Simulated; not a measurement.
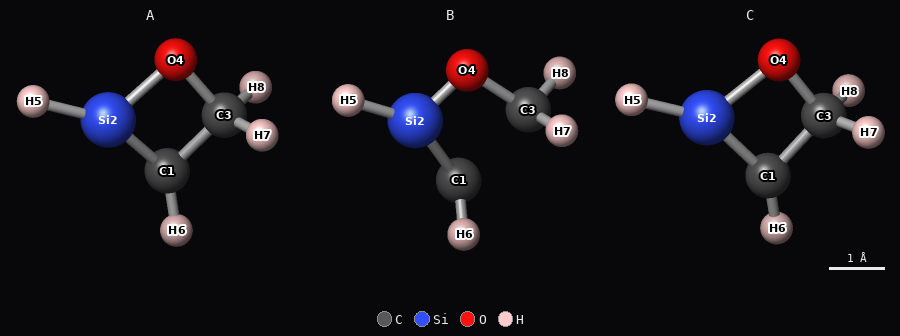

3 geometries from one relaxation of C2H4OSi, in shuffled order. Style: ball-and-stick. Shown at a tilt.

It is one of the separated reactants of a reaction.

The calculation used RKS PBE-D4/def2-SVP. Set-up: force threshold 0.03 eV/Å; at most 250 steps.

### Put them in the order of the run, from the start to the converged end.

B, A, C. They are steps 0, 3, 8, at +492.6 kJ/mol, +20.3 kJ/mol relative to the last. Over 8 geometry steps the energy falls by 492.6 kJ/mol. Largest force component: 27 eV/Å at the start, 0.017 eV/Å at the end. The atom that moves furthest after the best rigid fit is C1 (0.52 Å). Largest moves by element: C 0.52 Å, H 0.47 Å, O 0.33 Å, Si 0.17 Å. Among the contacts that change: C1–C3 1.953 → 1.529 Å, Si2–O4 1.328 → 1.707 Å, C1–Si2 1.812 → 1.721 Å, Si2–H5 1.420 → 1.495 Å. New bonds form: C1–C3 (1.95 → 1.53 Å). Bond angles that change, for instance: Si2–C1–H6 111.9° → 146.7°, Si2–O4–C3 100.5° → 87.0°, C1–Si2–O4 98.5° → 86.0°. Groups turn about C1–Si2 by about 65°, C3–O4 by about 20°. Cost: 9 s on 2 threads of Intel Xeon 6975P-C, on a shared host.
